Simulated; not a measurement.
**Run report: SnO$_{2}$, single-point calculation**

System: SnO$_{2}$ (3 atoms in the cell).
Method: DFT, HSE06, plane waves, PAW, no spin polarisation (unnamed code).

The structure was built on a prototype by a generator. The geometry comes from this level: r2SCAN.

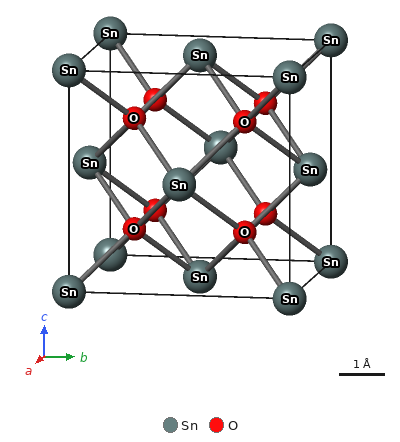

*The input geometry (ball-and-stick view of the cell 4 times as large as that of the calculation, set on its symmetry axes, seen slightly off an axis).*

Near neighbours in the crystal (not all of them lie inside the picture): Sn has 8 O at 2.19 Å; O has 4 Sn at 2.19 Å.

The input
```yaml
crystal:
  lattice:
    - [0.0, 2.5334669704, 2.5334669704]
    - [2.5334669704, 0.0, 2.5334669704]
    - [2.5334669704, 2.5334669704, 0.0]
  atoms:
    - { symbol: Sn, position: [0.0, 0.0, 0.0] }
    - { symbol: O, position: [0.25, 0.25, 0.25] }
    - { symbol: O, position: [0.75, 0.75, 0.75] }
kpoints:
  mp_grid: { grid: [6, 6, 6] }
  band_path:
    path:
      - [0.0, 0.0, 0.0]
      - [0.5, 0.0, 0.5]
      - [0.625, 0.25, 0.625]
      - [0.375, 0.375, 0.75]
      - [0.5, 0.5, 0.5]
      - [0.5, 0.25, 0.75]
      - [0.25, -0.5, -0.25]
    npoints: 1
hamiltonian:
  xc: hse06
scf:
  occupations: { method: fixed }
  n_extra_bands: 4
output:
  forces: true
  stress: true
  eigenvalues: true
```

Launched with:
```bash
dft run input.yaml --threads 4 --pin off --max-ram 5529MiB --backend cpu --events-out ev --progress --plain --runs-dir out
```

The program's output
```
Warning: output.stress: scf.convergence.dr2_threshold = 1e-7 eV (the SCF's general default) is looser than the 3e-10 eV advised for a printed stress (1e-10 eV for each atom of the cell: 3). What an SCF threshold leaves in a stress goes as its square root, and in the free energy as the threshold itself, and one threshold admits the most on a small cell: of the crystals measured, under no hybrid functional and no lock of the moments, on runs that ended without the residual-converged pass, on stresses that held no estimate of that error, the worst erred by over 100 MPa in a component at 1e-7 eV an atom and by under 5 at 1e-10. Set scf.convergence.dr2_threshold to 3e-10 eV or tighter. The threshold is an SCF's pass mark: one that does not reach it within its budget of iterations ends unconverged, or closes short of it on a stop that the run arms, and scf.convergence.dr2_threshold's page says what that costs each kind of run
Warning: output.stress: scf.exx.energy_threshold = 1e-6 eV is looser than the 3e-8 eV advised for a stress under a hybrid functional (1e-8 eV for each atom of the cell: 3). Every SCF of the exchange loop can meet its threshold on dr2 while the loop round them stops early: no threshold on dr2 bounds what that leaves in the stress. Set scf.exx.energy_threshold to 3e-8 eV or tighter. The threshold is the loop's pass mark: a loop that does not reach it within its budget of cycles ends unconverged, and scf.exx.energy_threshold's page has the law
scf.n_extra_bands = 4 over 13 filled bands (N_el = 26.0): the run solves 17 bands
Engine: dft, aarch64-unknown-linux-gnu
Pseudopotentials: kind: paw
Pseudopotential: Sn, paw, valence charge 14, recommended cutoff 420 eV (normal), Sn.paw
Pseudopotential: O, paw, valence charge 6, recommended cutoff 420 eV (normal), O.paw
Functional definition: HSE06
  parameter a = 0.25
  parameter omega = 0.11/bohr
  exchange = pbe_x - a*pbe_x_sr(omega) + a*exact_x_sr(omega)
  correlation = pbe_c
davidson cushion auto → on  (no smearing: the cushion is to keep the highest requested band from converging to the state above it; pin scf.eigensolver.cushion to override)
Crystal: 3 atoms, lattice volume = 32.522 Å³
Basis set: ecut = 420 eV, 609 PW (Γ), exchange–correlation on 48×48×48 points (8 copies of the dense FFT grid, shifted against one another)
Bands: 17, of which v1, the nominal top of the filled ones, is band 13 counted from 1 (12 counted from 0)
Symmetry: 48 space group operations
Space group: Fm-3m (ITA 225), of the structure as read, at distance tolerance 3.2e-5 Å
k-points: 16 of 216
Non-local potential: Sn, projectors of the file, l = 0: 2, l = 1: 2, l = 2: 2, l = 3: 2
Non-local potential: O, projectors of the file, l = 0: 2, l = 1: 2, l = 2: 1
PAW form: soft (Blöchl's): semilocal exchange-correlation on the pseudo side does not see the compensation charge
PAW frozen core: Sn, regenerated for the run's functional, and the local potential with it (the file was generated under x = pbe(κ = 0.804, μ = 0.2195149727645171), c = pbe(β = 0.06672455060314922))
PAW frozen core: O, regenerated for the run's functional, and the local potential with it (the file was generated under x = pbe(κ = 0.804, μ = 0.2195149727645171), c = pbe(β = 0.06672455060314922))
PAW one-centre angular grid: Sn, 590 points (default); XC on 64 Gauss nodes
PAW one-centre angular grid: O, 110 points (default); XC on 96 Gauss nodes
Initial density: superposition of atomic densities (neutral atoms: chi_scale 0, normalization atom), corrected by the library's trained network
Initial wavefunctions: pseudopotential atomic-orbital guess
Functional: x = pbe(κ = 0.804, μ = 0.2195149727645171), c = pbe(β = 0.06672455060314922), warm-up for x = pbe(κ = 0.804, μ = 0.2195149727645171) + 0.25 (exact − pbe) at short range (hse, ω = 0.20786987370883472 Å⁻¹), c = pbe(β = 0.06672455060314922); HSE06 as pw.x's `hse` composes it (authors' and Libxc's form: `xc: wpbeh`)
SCF iter   1: F=—  HF=-7158.189627 eV  |F-HF|=—  |Δ(HF+E_count)|=         —  Δρ=5.33e-3  dr2=8.48e-3  ethr=1.77e-3  ⟨swp⟩=6.1  Hψ=1198  notcnv=0
preconditioner: auto → none  [insulator: Δε(μ)=0.368 eV  Ē_g=20.045 eV  n_scr=14 (ndim 8)  ℏωp=33.2 eV  f_vac=0.031]
SCF iter   2: F=—  HF=-7158.189678 eV  |F-HF|=—  |Δ(HF+E_count)|=   5.10e-5  Δρ=2.99e-3  dr2=2.02e-3  ethr=3.26e-5  ⟨swp⟩=4.1  Hψ=872  notcnv=0
iter 3 solved again at ethr=2.54e-7 eV; its pass at ethr=7.76e-6 eV (dr2=6.61e-5 eV) is discarded
SCF iter   3: F=—  HF=-7158.189311 eV  |F-HF|=—  |Δ(HF+E_count)|=   3.67e-4  Δρ=6.22e-4  dr2=6.60e-5  ethr=2.54e-7  ⟨swp⟩=3.8  Hψ=1462  notcnv=0
SCF iter   4: F=-7158.189556 eV  HF=-7158.189555 eV  |F-HF|=1.60e-6  |Δ(HF+E_count)|=   2.44e-4  Δρ=5.38e-5  dr2=6.94e-7  ethr=2.54e-7  ⟨swp⟩=4.4  Hψ=799  notcnv=0
SCF 1 stopped early in 4 iterations: F = -7158.189556 eV  dr2 = 6.94e-7
  greatest PAW one-centre occupation: 0.995 electrons in one spin orbital (limit 2), on the Sn atom at site 0 (counted from 0), in its partial waves of l = 2
Initial density: handed on by an earlier stage of this run
Initial wavefunctions: those handed on with the density
Functional: x = pbe(κ = 0.804, μ = 0.2195149727645171) + 0.25 (exact − pbe) at short range (hse, ω = 0.20786987370883472 Å⁻¹), c = pbe(β = 0.06672455060314922); HSE06 as pw.x's `hse` composes it (authors' and Libxc's form: `xc: wpbeh`)
Exchange kernel: α = 0.2500, screened, ω = 0.2079 Å⁻¹, Wigner–Seitz truncation, v(0) = 1045.6471 eV·Å³, q-mesh 6×6×6, nearest image of the exchange supercell L = 21.50 Å, pair-density grid 15×15×15, without the augmentation charges, whose exchange is taken in its separable form by FFT convolution over the k-point mesh (sized by the pseudopotential files, 20×20×20 at the most), smooth part of the exact exchange by density-matrix convolution
Frozen-core exchange: fock
SCF iter   1: F=—  HF=-7161.848116 eV  |F-HF|=—  |Δ(HF+E_count)|=         —  Δρ=1.20e-2  dr2=3.50e-2  ethr=2.67e-8  ⟨swp⟩=8.8  Hψ=1830  notcnv=0
preconditioner: auto → none  [insulator: Δε(μ)=1.702 eV  Ē_g=22.738 eV  n_scr=14 (ndim 8)  ℏωp=33.2 eV  f_vac=0.040]
SCF iter   2: F=—  HF=-7161.838404 eV  |F-HF|=—  |Δ(HF+E_count)|=   9.71e-3  Δρ=6.72e-3  dr2=6.90e-3  ethr=2.67e-8  ⟨swp⟩=6.4  Hψ=1385  notcnv=0  defer=1
SCF iter   3: F=—  HF=-7161.850925 eV  |F-HF|=—  |Δ(HF+E_count)|=   1.25e-2  Δρ=3.33e-3  dr2=3.10e-3  ethr=2.67e-8  ⟨swp⟩=5.3  Hψ=1273  notcnv=0  defer=1
SCF iter   4: F=—  HF=-7161.849980 eV  |F-HF|=—  |Δ(HF+E_count)|=   9.44e-4  Δρ=3.77e-4  dr2=9.42e-5  ethr=2.67e-8  ⟨swp⟩=5.0  Hψ=1186  notcnv=0
SCF iter   5: F=—  HF=-7161.850211 eV  |F-HF|=—  |Δ(HF+E_count)|=   2.30e-4  Δρ=4.45e-4  dr2=6.03e-5  ethr=2.67e-8  ⟨swp⟩=4.2  Hψ=951  notcnv=0
SCF iter   6: F=-7161.850192 eV  HF=-7161.850193 eV  |F-HF|=5.09e-7  |Δ(HF+E_count)|=   1.76e-5  Δρ=5.22e-5  dr2=6.12e-6  ethr=2.67e-8  ⟨swp⟩=4.0  Hψ=920  notcnv=0
SCF 2 stopped early in 6 iterations: F = -7161.850192 eV  dr2 = 6.12e-6
hybrid outer 1: dexx = +1.511e-2 eV, tail = 6.77e-5 eV
Exchange kernel: α = 0.2500, screened, ω = 0.2079 Å⁻¹, Wigner–Seitz truncation, v(0) = 1045.6471 eV·Å³, q-mesh 6×6×6, nearest image of the exchange supercell L = 21.50 Å, pair-density grid 15×15×15, without the augmentation charges, whose exchange is taken in its separable form by FFT convolution over the k-point mesh (sized by the pseudopotential files, 20×20×20 at the most), smooth part of the exact exchange by density-matrix convolution
Frozen-core exchange: fock
SCF iter   1: F=—  HF=-7161.849898 eV  |F-HF|=—  |Δ(HF+E_count)|=         —  Δρ=4.04e-5  dr2=2.85e-7  ethr=1.30e-6  ⟨swp⟩=3.4  Hψ=655  notcnv=0
preconditioner: auto → none  [insulator: Δε(μ)=1.707 eV  Ē_g=22.786 eV  n_scr=14 (ndim 8)  ℏωp=33.2 eV  f_vac=0.045]
SCF iter   2: F=—  HF=-7161.849900 eV  |F-HF|=—  |Δ(HF+E_count)|=   1.58e-6  Δρ=3.03e-5  dr2=1.32e-7  ethr=9.11e-10  ⟨swp⟩=4.8  Hψ=1173  notcnv=0
SCF iter   3: F=-7161.849900 eV  HF=-7161.849900 eV  |F-HF|=3.25e-9  |Δ(HF+E_count)|=   3.40e-8  Δρ=6.93e-6  dr2=1.13e-8  ethr=4.84e-10  ⟨swp⟩=3.0  Hψ=707  notcnv=0
SCF 3 converged in 3 iterations: F = -7161.849900 eV  dr2 = 1.13e-8
  Residual-converged pass: ⟨swp⟩=3.0  Hψ=646  notcnv=0  max |occ|·‖R‖ = 2.4e-6 eV (tolerance 2.4e-6 eV)  dr2=1.14e-8  dr2_onsite=9.88e-10  max |Δocc| = 0.0e0
```

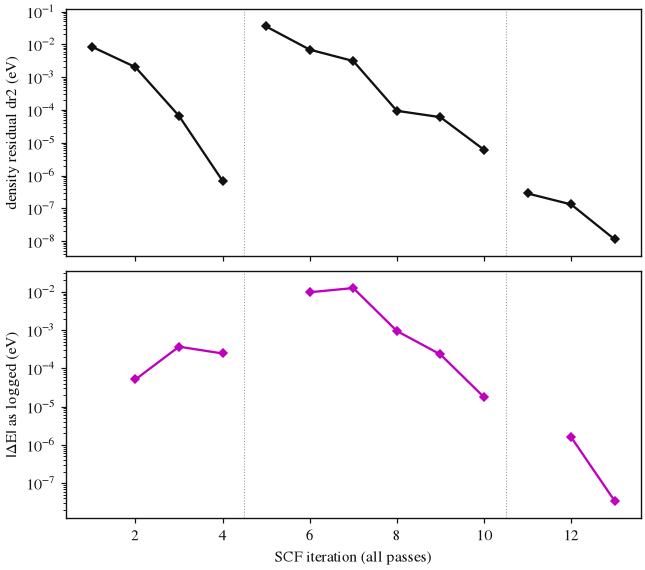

*Convergence of the self-consistent field: density residual dr2 and size of the energy change against the SCF iteration. The run starts with a semilocal functional; after that each stretch between dotted lines is one SCF of the hybrid functional between two exact rebuilds of the exchange operator by the outer loop. Early passes are stopped at a loose threshold.*

The passes take 4, 6 and 3 iterations.

```
hybrid outer 2: dexx = +4.561e-7 eV, tail = 3.56e-8 eV, Δε = 4.45e-3 eV (about 1.76e-4 eV left of the loop's levels)
NSCF: frozen V_eff on 7 k-points
hybrid SCF converged: 2 outer / 9 inner (+4 warm-up), last move |dexx| = 4.56e-7 eV, tail = 3.56e-8 eV
Stability not checked: this state was not tested for a lower state beside it, because the functional holds exact exchange (a hybrid, or Hartree-Fock), whose exchange loop this test does not read (fock_operator; see scf.lower_state_search)
Free energy (F): -7161.849900 eV
Frozen-core exchange: fock
Harris-Foulkes:  -7161.849900 eV  (|F-HF|=3.25e-9)
Internal energy: -7161.849900 eV  (E = F + TS)
E sigma→0 (E₀):  -7161.849900 eV
Fermi energy:    10.678722 eV
--- Per-component energies (eV) ---
  E_band       = -60.169884
  E_kinetic    = 543.951016
  E_local      = -1179.404098  (includes V_loc(G=0)·N_el)
  E_nonlocal   = 64.087914
  E_hartree    = 647.232550
  E_xc         = -416.509408
  E_vxc        = -224.601512  (∫ρ·V_xc dr)
  E_exx        = -75.911229  (= α·E_x^exact, valence–valence)
  E_paw        = -4505.171700  (= ΣΔE_a)
  E_vpaw       = -406.850151  (= ΣTr[D̂ρ^β])
  E_aug_tail   = 0.004888  (compensation charges beyond the density's cutoff)
  E_ewald      = -2240.335386
  E_core_change = 0.205553  (= ΣΔE_core)
  E_smearing   = -0.000000  (= −TS)
  E_closure    = -0.000000  (closes the sum)
  Σ components = -7161.849900   (vs F -7161.849900, Δ=9.09e-13)
--- Forces (eV/Å), atoms counted from 1 ---
  atom   1  Sn     0.00000000    -0.00000000     0.00000000
  atom   2  O      0.00000000     0.00000000    -0.00000000
  atom   3  O      0.00000000     0.00000000    -0.00000000
  max |Σ_I F_I| component: 1.04e-17 eV/Å
--- Stress (GPa, compression-positive) ---
       -2.704117       0.000000      -0.000000
       -0.000000      -2.704117      -0.000000
       -0.000000      -0.000000      -2.704117
  P = ⅓ Tr σ = -2.7041 GPa (-27.041 kbar)
--- Band table (eV; the first three rows and the last of 16) ---
  k-point 0: bands = ["-11.4594", "-11.4594", "-11.4594", "-11.2475", "-11.2475", "-10.7559", "-6.6548", "7.5114", "7.5114", "7.5114", "9.2142", "9.2142", "9.2142", "12.3857", "19.4968", "19.4968", "19.4968"]
  k-point 1: bands = ["-11.6012", "-11.4372", "-11.4372", "-11.2481", "-11.2481", "-10.4339", "-6.6385", "6.5782", "7.3738", "7.3738", "8.0924", "9.0024", "9.0024", "14.2573", "19.3203", "20.2256", "20.2256"]
  k-point 2: bands = ["-11.8991", "-11.4053", "-11.4053", "-11.2360", "-11.2360", "-9.4797", "-6.9606", "5.1001", "7.0035", "7.1314", "7.1314", "8.5867", "8.5867", "16.4940", "19.8487", "21.9636", "21.9636"]
  k-point 15: bands = ["-11.9826", "-11.5833", "-11.3063", "-11.2776", "-11.2229", "-8.2622", "-7.0537", "2.0178", "4.3185", "5.9885", "8.7460", "10.3684", "10.6787", "16.5375", "21.1524", "21.7893", "23.6743"]
```

File bands.tsv
```
# k_distance	band_0	band_1	band_2	band_3	band_4	band_5	band_6	band_7	band_8	band_9	band_10	band_11	band_12	band_13	band_14	band_15	band_16
# fermi_ev = 10.678722
# lock_threshold_ev = 1e-6
# [0, 0, 0] at k_distance = 0.000000
# [0.5, 0, 0.5] at k_distance = 1.240037
# [0.625, 0.25, 0.625] at k_distance = 1.678456
# [0.375, 0.375, 0.75] at k_distance = 2.437821
# [0.5, 0.5, 0.5] at k_distance = 3.197185
# [0.5, 0.25, 0.75] at k_distance = 4.074024
# [0.25, -0.5, -0.25] at k_distance = 6.034694
# levels_relative_to = fermi_ev
# free_energy_ev = -7161.849900
# largest_residual_norms_ev = 1.753e-4 1.454e-4 1.348e-4 1.182e-4 2.480e-4 2.587e-4 2.247e-4 6.744e-4 6.844e-4 9.575e-4 9.840e-4 1.304e-3 7.719e-4 7.013e-4 1.479e-3 9.094e-4 1.049e-3
0.000000	-22.138099	-22.138099	-22.138099	-21.926247	-21.926247	-21.434576	-17.333540	-3.167305	-3.167305	-3.167305	-1.464549	-1.464549	-1.464549	1.706986	8.818062	8.818062	8.818062
1.240037	-22.810530	-22.006822	-21.956397	-21.956397	-21.881660	-19.590800	-17.088674	-8.855624	-5.945692	-5.945692	-0.190769	-0.190769	-0.120812	4.883056	8.991193	11.790966	14.544487
1.678456	-22.656286	-22.248397	-21.980060	-21.979867	-21.904373	-18.896016	-17.856636	-8.513777	-5.621522	-5.384171	-1.568956	-0.762926	-0.166602	5.947021	10.620609	11.221633	13.212929
2.437821	-22.656286	-22.248397	-21.980060	-21.979867	-21.904373	-18.896016	-17.856636	-8.513777	-5.621522	-5.384171	-1.568956	-0.762926	-0.166602	5.947021	10.620609	11.221633	13.212929
3.197185	-22.718209	-22.075987	-22.075987	-21.900337	-21.900337	-19.197513	-18.332729	-6.095274	-4.145028	-3.653927	-3.653927	-2.299029	-2.299029	6.651432	9.783659	12.452573	12.452573
4.074024	-22.483828	-22.483828	-21.974810	-21.956344	-21.911144	-18.338392	-18.338392	-8.582169	-6.508684	-3.379688	-3.379688	-0.334124	0.022496	6.254577	10.796873	11.732361	11.732361
6.034694	-22.483828	-22.483828	-21.974810	-21.956344	-21.911144	-18.338392	-18.338392	-8.582169	-6.508684	-3.379688	-3.379688	-0.334124	0.022496	6.254577	10.796873	11.732361	11.732361
```

Summary

- outcome: converged
- space group (tolerance 0.01 Å): Fm-3m (225)
- electrons treated: 26
- free energy: −7161.8499 eV
- Fermi energy: 10.679 eV
- gap on the k-point mesh: 1.71 eV
- pressure: −2.70 GPa
- largest force (length of the vector): under 0.001 eV/Å
- hardware: 4 threads of Arm Neoverse V1, 24 GiB of memory available, shared host
- wall time: 22 s (CPU time 81 s)
- peak memory: 1.1 GiB

Warnings of the run: the exchange loop's threshold is looser than advised for the stress; the SCF threshold is looser than advised for the printed stress.
